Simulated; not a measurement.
**3-layer puckered GeSe (AB) in a perpendicular field**

Wanted: the out-of-plane response of the 3-layer puckered GeSe (AB). A positive field points along +c.

Method: plane-wave DFT, PBE-D3(BJ), built-in PAW.

### Step 1. Starting point

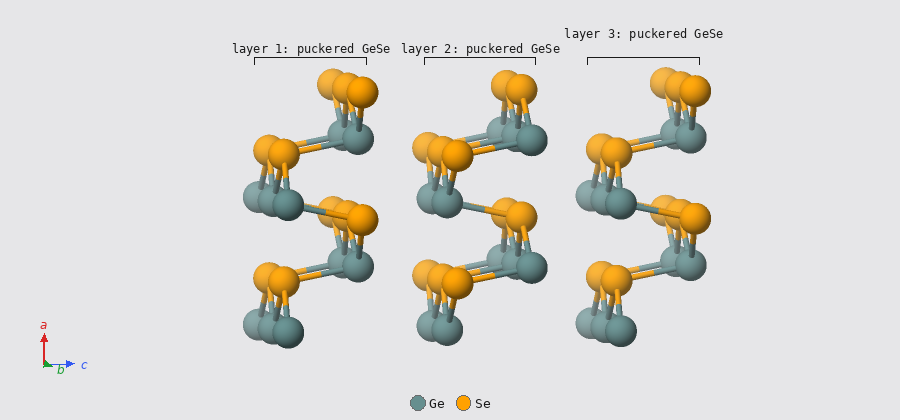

The starting structure, seen from the side, with the c axis across the page (germanium teal, selenium orange). 2×2×1 cells are drawn. Some periodic images of atoms are drawn too.

The cell holds 12 atoms: 6 Ge and 6 Se. Its edges and angles: a = 4.260 Å, b = 3.980 Å, c = 58.588 Å, α = 90.0°, β = 90.0°, γ = 90.0°. Regions: layer 1: puckered GeSe, 4 atoms (2 Ge and 2 Se); layer 2: puckered GeSe, 4 atoms (2 Ge and 2 Se); layer 3: puckered GeSe, 4 atoms (2 Ge and 2 Se). Vacuum lies along c.

### Step 2. Relaxing the slab

The starting cell is a guess, so the in-plane lattice and the atoms are relaxed first, with the slab cut off from its images along the normal.

File input.yaml:

```yaml
crystal:
  lattice:
    - [4.26, 0.0, 0.0]
    - [0.0, 3.98, 0.0]
    - [0.0, 0.0, 58.5880000009]
  atoms:
    - { symbol: Ge, position: [0.06, 0.0, 0.3823308527] }
    - { symbol: Se, position: [0.44, 0.5, 0.3840376869] }
    - { symbol: Se, position: [0.94, 0.0, 0.4249334335] }
    - { symbol: Ge, position: [0.56, 0.5, 0.4266402676] }
    - { symbol: Ge, position: [0.06, 0.5, 0.4778452926] }
    - { symbol: Se, position: [0.44, 0.0, 0.4795521267] }
    - { symbol: Se, position: [0.94, 0.5, 0.5204478733] }
    - { symbol: Ge, position: [0.56, 0.0, 0.5221547074] }
    - { symbol: Ge, position: [0.06, 0.0, 0.5733597324] }
    - { symbol: Se, position: [0.44, 0.5, 0.5750665665] }
    - { symbol: Se, position: [0.94, 0.0, 0.6159623131] }
    - { symbol: Ge, position: [0.56, 0.5, 0.6176691473] }
  periodic: [true, true, false]
kpoints:
  mp_grid: { grid: [8, 8, 1] }
hamiltonian:
  xc: pbe
  dispersion: d3bj
scf:
  occupations: { method: fermi_dirac, width: 0.05 }
  convergence: { dr2_threshold: 1.0e-09 }
relax:
  f_tol: 0.004
  max_steps: 90
  cell: {}
output:
  write_potential: true
  write_density: true
  volumetric_format: npy
```

On the command line:

```console
$ dft run input.yaml --threads 4 --pin off --max-ram 16384MiB --backend cpu --events-out ev --progress --plain --runs-dir out
```

Numbers of over 12 decimals in the logs are rounded to 6 here.

The program printed:

```text
Warning: relax.cell: scf.convergence.dr2_threshold = 1e-9 eV is looser than the 2.12063236957e-10 eV advised for a relaxation that steers and ends on the stress (1e-10 eV for each atom of the cell: 12, times the square of relax.cell.stress_2d_tol = 0.05 N/m over 23.8 Å (the atoms' height at the walk's start and 5 Å past either face), 2.102e-2 GPa, over a crystal's default 0.05). What an SCF threshold leaves in a stress goes as its square root, and in the free energy as the threshold itself, and one threshold admits the most on a small cell: [figures from the program's tests cut] Set scf.convergence.dr2_threshold to 2.12063236957e-10 eV or tighter. [rest of the remark cut]
Engine: dft, x86_64-unknown-linux-gnu
Pseudopotentials: kind: paw
Pseudopotential: Ge, paw, valence charge 14, recommended cutoff 420 eV (normal), Ge.paw
Pseudopotential: Se, paw, valence charge 16, recommended cutoff 420 eV (normal), Se.paw
Functional definition: PBE
  parameter kappa = 0.804
  parameter beta = 0.066725
  exchange = pbe_x(kappa = kappa, mu = beta*pi^2/3)
  correlation = pbe_c(beta = beta)
Crystal: 12 atoms, lattice volume = 993.348 Å³
Basis set: ecut = 420 eV, 19429 PW (Γ), exchange–correlation on 60×54×800 points (8 copies of the dense FFT grid, shifted against one another)
Bands: 108, of which v1, the nominal top of the filled ones, is band 90 counted from 1 (89 counted from 0)
Symmetry: 4 space group operations
Space group: Pmn21 (ITA 31), of the structure as read, at distance tolerance 1.0e-4 Å
k-points: 25 of 64 (time reversal used)
Non-local potential: Ge, projectors of the file, l = 0: 2, l = 1: 2, l = 2: 3, l = 3: 1
Non-local potential: Se, projectors of the file, l = 0: 2, l = 1: 2, l = 2: 3, l = 3: 1
PAW form: soft (Blöchl's): semilocal exchange-correlation on the pseudo side does not see the compensation charge
PAW one-centre angular grid: Ge, 590 points (default); XC on 64 Gauss nodes
PAW one-centre angular grid: Se, 590 points (default); XC on 64 Gauss nodes
Initial density: superposition of atomic densities (neutral atoms: chi_scale 0, normalization atom), corrected by the library's trained network
Initial wavefunctions: pseudopotential atomic-orbital guess
Functional: x = pbe(κ = 0.804, μ = 0.219515), c = pbe(β = 0.066725)
SCF iter   1: F=—  HF=-58590.531567 eV  |F-HF|=—  |Δ(HF+E_count)|=         —  Δρ=1.02e-3  dr2=5.46e-2  ethr=1.77e-3  ⟨swp⟩=9.1  Hψ=12024  notcnv=0  defer=46
preconditioner: auto → Resta (q_TF=auto, 2.052 Å⁻¹)  ε∞=2.0  [insulator: Δε(μ)=1.242 eV  Ē_g=9.161 eV  σ=0.050 eV  W_gap=1.00  n_scr=142 (ndim 8)  ℏωp=9.1 eV  f_vac=0.702  D(μ)=0.00/eV (n_scr^D=0)  ε∞_Penn≈2.0  vacuum switching on, ρ_ref=6.1e-3 e/Å³]
SCF iter   2: F=—  HF=-58590.524473 eV  |F-HF|=—  |Δ(HF+E_count)|=   7.09e-3  Δρ=8.56e-4  dr2=1.03e-1  ethr=3.03e-5  ⟨swp⟩=3.8  Hψ=5931  notcnv=0  defer=236
SCF iter   3: F=—  HF=-58590.515257 eV  |F-HF|=—  |Δ(HF+E_count)|=   9.22e-3  Δρ=3.94e-4  dr2=6.28e-3  ethr=3.03e-5  ⟨swp⟩=2.4  Hψ=3228  notcnv=0  defer=234
SCF iter   4: F=—  HF=-58590.515288 eV  |F-HF|=—  |Δ(HF+E_count)|=   3.08e-5  Δρ=1.38e-4  dr2=2.94e-4  ethr=3.49e-6  ⟨swp⟩=2.4  Hψ=2957  notcnv=0  defer=234
SCF iter   5: F=—  HF=-58590.515432 eV  |F-HF|=—  |Δ(HF+E_count)|=   1.44e-4  Δρ=3.85e-5  dr2=2.48e-5  ethr=1.64e-7  ⟨swp⟩=3.1  Hψ=3843  notcnv=0  defer=234
SCF iter   6: F=—  HF=-58590.515476 eV  |F-HF|=—  |Δ(HF+E_count)|=   4.40e-5  Δρ=1.54e-5  dr2=3.58e-6  ethr=1.38e-8  ⟨swp⟩=3.4  Hψ=5371  notcnv=0  defer=234
SCF iter   7: F=—  HF=-58590.515435 eV  |F-HF|=—  |Δ(HF+E_count)|=   4.06e-5  Δρ=5.33e-6  dr2=4.30e-7  ethr=1.99e-9  ⟨swp⟩=2.9  Hψ=5242  notcnv=0  defer=236
SCF iter   8: F=—  HF=-58590.515436 eV  |F-HF|=—  |Δ(HF+E_count)|=   4.70e-7  Δρ=1.60e-6  dr2=3.37e-8  ethr=2.39e-10  ⟨swp⟩=3.0  Hψ=5051  notcnv=0  defer=236
SCF iter   9: F=—  HF=-58590.515436 eV  |F-HF|=—  |Δ(HF+E_count)|=   4.15e-8  Δρ=5.81e-7  dr2=4.29e-9  ethr=1.87e-11  ⟨swp⟩=3.0  Hψ=5275  notcnv=0  defer=236
SCF iter  10: F=-58590.515436 eV  HF=-58590.515436 eV  |F-HF|=3.25e-9  |Δ(HF+E_count)|=   7.26e-9  Δρ=1.62e-7  dr2=1.82e-10  ethr=1.00e-12  ⟨swp⟩=10.1  Hψ=16387  notcnv=0
SCF 1 converged in 10 iterations: F = -58590.515436 eV  dr2 = 1.82e-10
  greatest PAW one-centre occupation: 1.000 electrons in one spin orbital (limit 2), on the Se atom at site 5 (counted from 0), in its partial waves of l = 2
relax step   1: F+E_penalty+E_count = -58590.51543565 eV  Δ(F+E_penalty+E_count) = +0.000e0 eV  max|allowed force component| = 5.020e-1 eV/Å  Δτ_max = 0.0000 Å  P = +2.747 N/m  Ω = 993.348 Å³  fix = [c, alpha, beta]  reactions: c +0.000 N/m  (10 SCF iters, accepted)
Crystal: 12 atoms, lattice volume = 979.739 Å³
Basis set: ecut = 420 eV, 19205 PW (Γ), exchange–correlation on 60×54×800 points (8 copies of the dense FFT grid, shifted against one another)
Initial density: handed on by an earlier stage of this run
Initial wavefunctions: those handed on with the density
iter 1 solved again at ethr=8.69e-5 eV; its pass at ethr=3.10e-3 eV (dr2=1.56e-1 eV) is discarded
SCF iter   1: F=—  HF=-58590.648042 eV  |F-HF|=—  |Δ(HF+E_count)|=         —  Δρ=4.29e-3  dr2=1.57e-1  ethr=8.69e-5  ⟨swp⟩=4.1  Hψ=15420  notcnv=0  defer=2
preconditioner: auto → Resta (q_TF=auto, 2.057 Å⁻¹)  ε∞=2.0  [insulator: Δε(μ)=0.914 eV  Ē_g=9.101 eV  σ=0.050 eV  W_gap=1.00  n_scr=138 (ndim 8)  ℏωp=9.2 eV  f_vac=0.707  D(μ)=0.00/eV (n_scr^D=0)  ε∞_Penn≈2.0  vacuum switching on, ρ_ref=6.0e-3 e/Å³]
SCF iter   2: F=—  HF=-58590.626984 eV  |F-HF|=—  |Δ(HF+E_count)|=   2.11e-2  Δρ=2.13e-3  dr2=3.88e-2  ethr=8.69e-5  ⟨swp⟩=3.6  Hψ=4103  notcnv=0  defer=26
SCF iter   3: F=—  HF=-58590.634639 eV  |F-HF|=—  |Δ(HF+E_count)|=   7.65e-3  Δρ=1.20e-3  dr2=1.06e-1  ethr=2.15e-5  ⟨swp⟩=3.4  Hψ=5197  notcnv=0  defer=85  recentre
SCF iter   4: F=—  HF=-58590.626893 eV  |F-HF|=—  |Δ(HF+E_count)|=   7.75e-3  Δρ=3.70e-4  dr2=1.02e-2  ethr=2.15e-5  ⟨swp⟩=2.6  Hψ=3510  notcnv=0  defer=180
SCF iter   5: F=—  HF=-58590.626154 eV  |F-HF|=—  |Δ(HF+E_count)|=   7.39e-4  Δρ=1.38e-4  dr2=1.44e-4  ethr=5.65e-6  ⟨swp⟩=2.6  Hψ=3402  notcnv=0  defer=198
SCF iter   6: F=—  HF=-58590.626185 eV  |F-HF|=—  |Δ(HF+E_count)|=   3.18e-5  Δρ=3.56e-5  dr2=1.40e-5  ethr=7.99e-8  ⟨swp⟩=3.1  Hψ=4640  notcnv=0  defer=198
SCF iter   7: F=—  HF=-58590.626173 eV  |F-HF|=—  |Δ(HF+E_count)|=   1.22e-5  Δρ=1.03e-5  dr2=1.15e-6  ethr=7.77e-9  ⟨swp⟩=3.0  Hψ=4827  notcnv=0  defer=195
SCF iter   8: F=—  HF=-58590.626174 eV  |F-HF|=—  |Δ(HF+E_count)|=   5.68e-7  Δρ=3.17e-6  dr2=1.40e-7  ethr=6.37e-10  ⟨swp⟩=3.0  Hψ=4786  notcnv=0  defer=195
[...]
Initial wavefunctions: pseudopotential atomic-orbital guess (no wavefunctions were taken with the density)
iter 1 solved again at ethr=1.78e-7 eV; its pass at ethr=3.10e-3 eV (dr2=3.21e-4 eV) is discarded
SCF iter   1: F=—  HF=-58590.662641 eV  |F-HF|=—  |Δ(HF+E_count)|=         —  Δρ=3.01e-4  dr2=2.15e-5  ethr=1.78e-7  ⟨swp⟩=5.6  Hψ=21607  notcnv=0
preconditioner: auto → Resta (q_TF=auto, 2.051 Å⁻¹)  ε∞=2.0  [insulator: Δε(μ)=1.081 eV  Ē_g=9.030 eV  σ=0.050 eV  W_gap=1.00  n_scr=138 (ndim 8)  ℏωp=9.1 eV  f_vac=0.704  D(μ)=0.00/eV (n_scr^D=0)  ε∞_Penn≈2.0  vacuum switching on, ρ_ref=5.9e-3 e/Å³]
SCF iter   2: F=—  HF=-58590.682217 eV  |F-HF|=—  |Δ(HF+E_count)|=   1.96e-2  Δρ=1.51e-4  dr2=9.11e-6  ethr=1.19e-8  ⟨swp⟩=4.0  Hψ=5283  notcnv=0  defer=2
SCF iter   3: F=—  HF=-58590.690468 eV  |F-HF|=—  |Δ(HF+E_count)|=   8.25e-3  Δρ=5.31e-5  dr2=2.37e-5  ethr=5.06e-9  ⟨swp⟩=3.4  Hψ=3984  notcnv=0  defer=3  recentre
SCF iter   4: F=—  HF=-58590.692322 eV  |F-HF|=—  |Δ(HF+E_count)|=   1.85e-3  Δρ=9.57e-6  dr2=3.54e-7  ethr=5.06e-9  ⟨swp⟩=2.4  Hψ=3301  notcnv=0  defer=10
SCF iter   5: F=—  HF=-58590.692473 eV  |F-HF|=—  |Δ(HF+E_count)|=   1.52e-4  Δρ=1.52e-6  dr2=2.00e-8  ethr=1.96e-10  ⟨swp⟩=3.0  Hψ=3769  notcnv=0  defer=10
SCF iter   6: F=—  HF=-58590.692482 eV  |F-HF|=—  |Δ(HF+E_count)|=   8.23e-6  Δρ=4.18e-7  dr2=3.17e-9  ethr=1.11e-11  ⟨swp⟩=3.2  Hψ=4861  notcnv=0  defer=10
SCF iter   7: F=-58590.692482 eV  HF=-58590.692482 eV  |F-HF|=1.59e-8  |Δ(HF+E_count)|=   1.90e-7  Δρ=1.53e-7  dr2=5.18e-10  ethr=1.00e-12  ⟨swp⟩=16.2  Hψ=19464  notcnv=0
WARN: dispersion: an atom stands within reach of a switch of its C6 between two reference coordination numbers of its element: through that C6 alone, e_disp changes by 0.025 eV or more while the distances to its neighbours run over a stretch of 0.05 Å that contains this geometry (sites counted from 0 in the run's list of atoms or, in a supercell that it derives, in that cell's: here a list of 12) — site 3 (Ge): coordination number 3.240 (about 3.02 to 3.46 with every neighbour 0.05 Å farther or nearer), switch near 3.408 between the references 2.919 (weight 0.79) and 3.897 (weight 0.21), e_disp changing by some 0.03 eV; [rest of the remark cut]
SCF 8 converged in 7 iterations: F = -58590.692482 eV  dr2 = 5.18e-10
relax step   8: F+E_penalty+E_count = -58590.69248175 eV  Δ(F+E_penalty+E_count) = -1.172e-4 eV  max|allowed force component| = 5.349e-4 eV/Å  Δτ_max = 0.0000 Å  P = -0.004 N/m  Ω = 996.290 Å³  fix = [c, alpha, beta]  reactions: c +0.000 N/m  stress off target by 9.58e-3 N/m on what of the cell is left free  SCF on the basis re-selected at this cell (its energy is not comparable with the rows above)  (7 SCF iters)
basis re-selected at this cell: Δ(F+E_penalty+E_count) = -1.172e-4 eV, ΔP = +0.000 N/m vs the last step (what re-selecting the basis moved, of the pressure what is left beyond the Pulay correction that the steps carried, after the strain that the cell walked since its last selection, with what the two solves' SCF thresholds leave and, on support functions, any second-order correction that the steps lacked; it is no m [...]
WARN: The input density's exchange-correlation potential varies sharply where the density is thin. Do not read a vacuum level from v_tot or v_xc, or from such a field of the output density. On a cell that repeats whose density bears no net charge and no dipole along the vacuum's axis use v_es (v_loc + v_h of the components); under efield.dipole_correction with no amplitude use v_es + v_field, which holds any external [...]
dispersion: the relaxed geometry stands within reach of a switch of an atom's C6, across which e_disp changes (each atom's share, over what another start of this relaxation can change, by strains that relax.cell.fix and crystal.periodic leave, which move a neighbour at the mean distance by 0.05 Å at the most, and each atom moved with its periodic images by 0.025 Å at the most, and none along a coordinate that relax.constraints holds: site 3 (Ge), some 0.03 eV, crossed with nearer neighbours; site 4 (Ge), some 0.03 eV, crossed with nearer neighbours; site 7 (Ge), some 0.03 eV, crossed with nearer neighbours; [rest of the remark cut]
SCF converged after 7 iterations
Free energy (F): -58590.692482 eV
Harris-Foulkes:  -58590.692482 eV  (|F-HF|=1.59e-8)
Internal energy: -58590.692478 eV  (E = F + TS)
E sigma→0 (E₀):  -58590.692480 eV
Entropy (-TS):   -0.000003 eV (-0.000 meV/atom)
Fermi energy:    -4.111940 eV
--- Per-component energies (eV) ---
  E_band       = -5488.061131
  E_kinetic    = 1363.925626
  E_local      = -1617670.717621  (includes V_loc(G=0)·N_el)
  E_nonlocal   = -1089.532195
  E_hartree    = 806693.798617
  E_xc         = -1075.484475
  E_vxc        = -970.859474  (∫ρ·V_xc dr)
  E_paw        = -23556.855854  (= ΣΔE_a)
  E_vpaw       = -508.458683  (= ΣTr[D̂ρ^β])
  E_aug_tail   = -0.001798  (compensation charges beyond the density's cutoff)
  E_ewald      = 776747.948610
  E_disp       = -3.773388  (pairwise vdW)
  E_smearing   = -0.000003  (= −TS)
  E_closure    = -0.000000  (closes the sum)
  Σ components = -58590.692482   (vs F -58590.692482, Δ=0.00e0)
--- Forces (eV/Å), atoms counted from 1 ---
  atom   1  Ge    -0.00023143     0.00000000    -0.00004241
  atom   2  Se     0.00042935    -0.00000000    -0.00018900
  atom   3  Se     0.00045861     0.00000000     0.00023970
  atom   4  Ge    -0.00037708     0.00000000     0.00016446
  atom   5  Ge    -0.00035391     0.00000000     0.00009879
  atom   6  Se     0.00007335    -0.00000000    -0.00053494
  atom   7  Se     0.00007335    -0.00000000     0.00053494
  atom   8  Ge    -0.00035391     0.00000000    -0.00009879
  atom   9  Ge    -0.00037708     0.00000000    -0.00016446
  atom  10  Se     0.00045861     0.00000000    -0.00023970
  atom  11  Se     0.00042935    -0.00000000     0.00018900
  atom  12  Ge    -0.00023143     0.00000000     0.00004241
  max |Σ_I F_I| component: 2.23e-6 eV/Å
--- 2D stress c σ (N/m, compression-positive) ---
       -0.009576       0.000000       0.000000
        0.000000       0.002229       0.000000
        0.000000       0.000000       0.000000
  P = ½ c Tr σ = -0.0037 N/m
--- Band table (eV; the first three rows and the last of 25) ---
  k-point 0: bands = [... 86 lower, -6.1841, -5.2791, -5.1055, -5.0411, -3.5587, -2.6174, -2.0041, -1.9900, ... 14 higher]
  k-point 1: bands = [... 86 lower, -5.9752, -5.2779, -5.1055, -5.0573, -3.5478, -2.5791, -1.8015, -1.7249, ... 14 higher]
  k-point 2: bands = [... 86 lower, -5.5938, -5.4351, -5.2621, -5.2600, -3.3980, -2.9026, -2.6801, -2.6092, ... 14 higher]
  k-point 24: bands = [... 86 lower, -6.2726, -6.2726, -6.2199, -6.2199, -1.7220, -1.7220, -1.7109, -1.7109, ... 14 higher]
  the weakly bound empty levels are not read free of the cell's end (no_gap_told)
--- Relaxed structure (7 steps of the walk, 7 accepted, 1 SCFs on fresh bases) ---
  F+E_penalty+E_count = -58590.69248175 eV   max|allowed force component| = 5.349e-4 eV/Å   (the final SCF, on the basis selected at the relaxed cell)
  cell:  # Å, volume = 996.2901 Å³
    - [4.333081, 0, 0]
    - [0, 3.924464, 0]
    - [0, 0, 58.5880000009]
  atoms:
    - { symbol: Ge, position: [0.043587, 1.2575811851747976e-18, 0.383870] }
    - { symbol: Se, position: [0.448260, 0.5, 0.384420] }
    - { symbol: Se, position: [0.949798, 1.3464799511124588e-18, 0.426581] }
    - { symbol: Ge, position: [0.546283, 0.5, 0.427521] }
    - { symbol: Ge, position: [0.056122, 0.5, 0.477405] }
    - { symbol: Se, position: [0.455949, 0, 0.479447] }
    - { symbol: Se, position: [0.955949, 0.5, 0.520553] }
    - { symbol: Ge, position: [0.556122, 3.6009662225570927e-19, 0.522595] }
    - { symbol: Ge, position: [0.046283, -7.19991082590742e-19, 0.572479] }
    - { symbol: Se, position: [0.449798, 0.5, 0.573419] }
    - { symbol: Se, position: [0.948260, -3.1250356651418234e-19, 0.615580] }
    - { symbol: Ge, position: [0.543587, 0.5, 0.616130] }
```

Elapsed: 11 min, on 4 threads of Intel Xeon Platinum 8259CL at 2.50GHz (Skylake/Cascade Lake), shared host; peak memory 3.7 GiB.

Relaxation path:

| step | energy less that of the first step (eV) | largest force component (eV/Å) | volume (Å³) |
| --- | --- | --- | --- |
| 1 | 0.0000 | 0.5020 | 993.35 |
| 2 | -0.1107 | 0.1967 | 979.74 |
| 3 | -0.1608 | 0.1144 | 993.18 |
| 4 | -0.1723 | 0.0530 | 995.49 |
| 5 | -0.1763 | 0.0335 | 994.35 |
| 6 | -0.1769 | 0.0032 | 996.53 |
| 7 | -0.1769 | 0.0005 | 996.29 |
| 8* | -0.1770 | 0.0005 | 996.29 |

Relaxation steps marked * repeat the geometry before them on a plane-wave basis chosen anew for their cell, so energy and pressure can jump there.

Forces are held to the 4 operations that the run works with; a distortion that breaks them can't arise in this run.

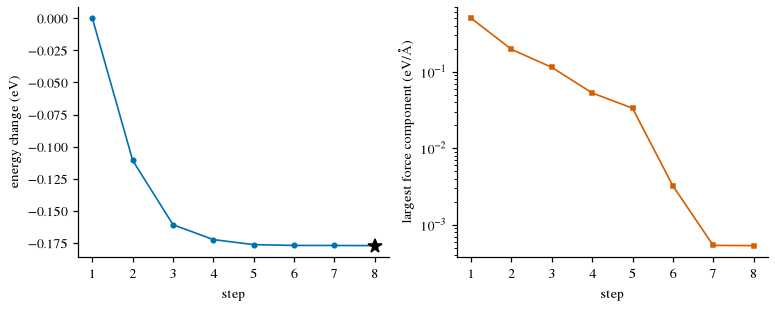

Energy and largest force along the relaxation. Stars mark steps on a basis chosen anew.

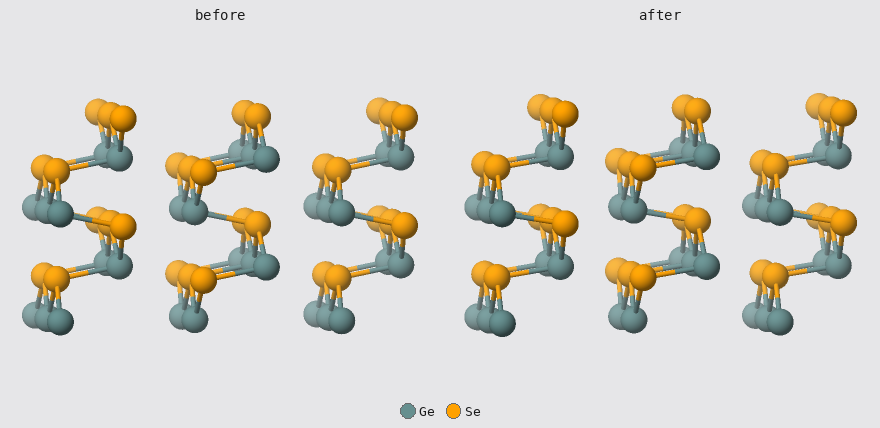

Before and after, at one scale.

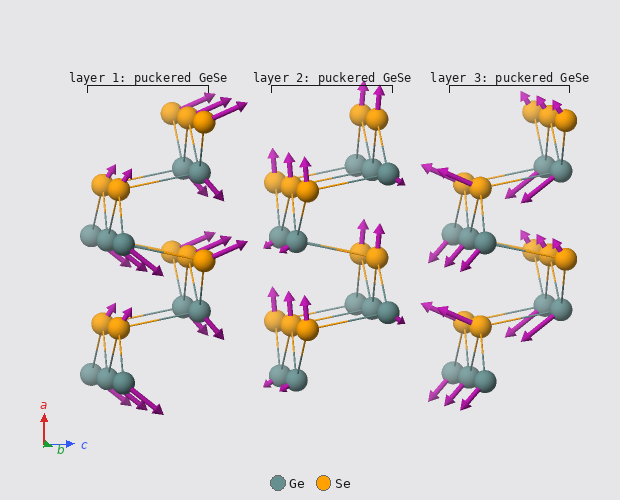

Displacements in the relaxation, exaggerated, measured against the changing cell; the longest in the cell stands for 0.11 Å. 2×2×1 cells are drawn. Some periodic images of atoms are drawn too.

| cell as run | before | after | change |
| --- | --- | --- | --- |
| a (Å) | 4.260 | 4.333 | +1.7 % |
| b (Å) | 3.980 | 3.924 | -1.4 % |

The atoms that moved most (Å, along periodic axes as changes of fractional coordinates times the final cell, across vacuum about the mean position):

| atom | dx | dy | dz | length |
| --- | --- | --- | --- | --- |
| Ge1 | -0.071 | 0.000 | 0.090 | 0.115 |
| Ge12 | -0.071 | 0.000 | -0.090 | 0.115 |
| Se10 | 0.042 | 0.000 | -0.097 | 0.105 |
| Se3 | 0.042 | 0.000 | 0.097 | 0.105 |
| Ge4 | -0.059 | 0.000 | 0.052 | 0.079 |
| Ge9 | -0.059 | 0.000 | -0.052 | 0.079 |
| Se7 | 0.069 | 0.000 | 0.006 | 0.069 |
| Se6 | 0.069 | 0.000 | -0.006 | 0.069 |

The lattice constant a goes from 4.260 to 4.333 Å.

[end of part 1 of 3]

[Logs are printed without paths, hosts, clocks, repeated set-up lines and the standing remarks that a program may print on its own settings, such as how far it seeks lower states.]

[Hosts, paths, dates, database ids (printed as entryN), source tags and the programs' standing remarks are cut or masked in the printed files.]

[Maps of the electrostatic potential energy from the program leave out the sawtooth potential of an applied field or a dipole correction, so their vacuum need not be flat; planar profiles and work functions include it.]
